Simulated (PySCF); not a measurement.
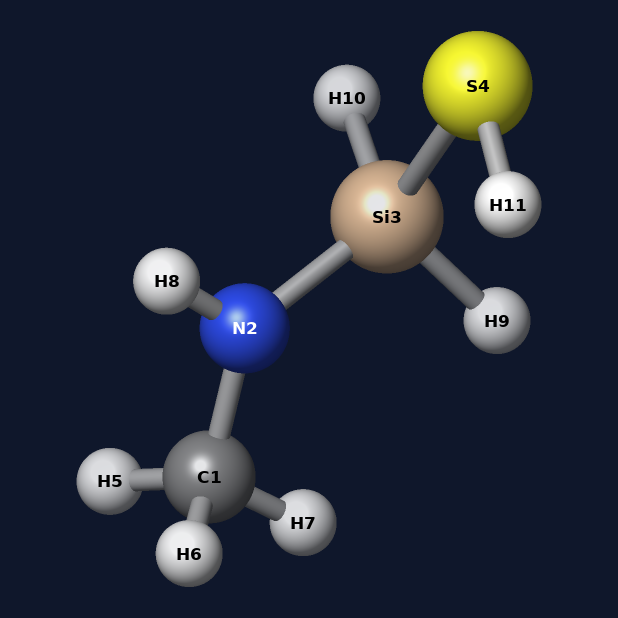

The geometry was computed by an optimisation with PBE0-D3(BJ)/def2-SVP. No frequency run is at hand to confirm it as a minimum. Properties computed with delta-SCF UKS SCAN, pcX-2 on the ionised atom, pcseg-1 elsewhere, non-relativistic (PySCF 2.14.0).

Give the core-electron binding energies (to vacuum; p and d levels without spin–orbit splitting) of C1 1s, N2 1s, Si3 1s, Si3 2p, S4 1s, S4 2p.

```
atom  level  binding energy (eV)
  C1     1s                291.7
  N2     1s                404.4
 Si3     1s               1842.8
 Si3     2p                107.5
  S4     1s               2469.2
  S4     2p                169.6
```

The PySCF run behind this (11 atoms in its input) took 28 s of wall time on one thread of Arm Neoverse V1, with a peak memory of 0.53 GiB. The host was shared with other jobs.
